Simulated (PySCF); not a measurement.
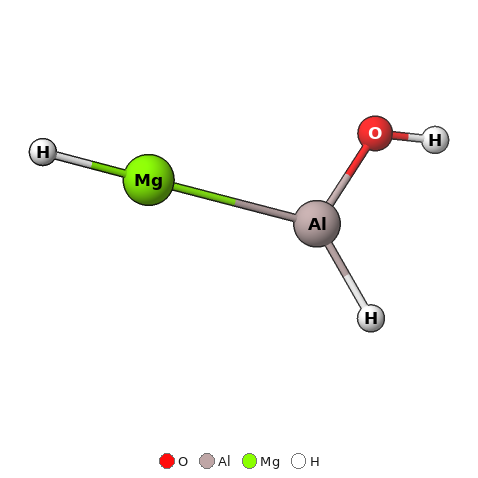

Computed geometry: PBE0-D4/def2-TZVP optimisation. No frequency run is at hand to confirm it as a minimum. Level of theory: RHF-CCSD(T), frozen core/def2-TZVPP, density fitting (PySCF 2.14.0).

> What is the T1 diagnostic?

0.011.

Cost: the CCSD(T)/def2-TZVPP run behind this (6 atoms in its input) took 1.9 min (wall time) on 2 threads of virtual AMD Turin. The host was shared, so the time is rough.
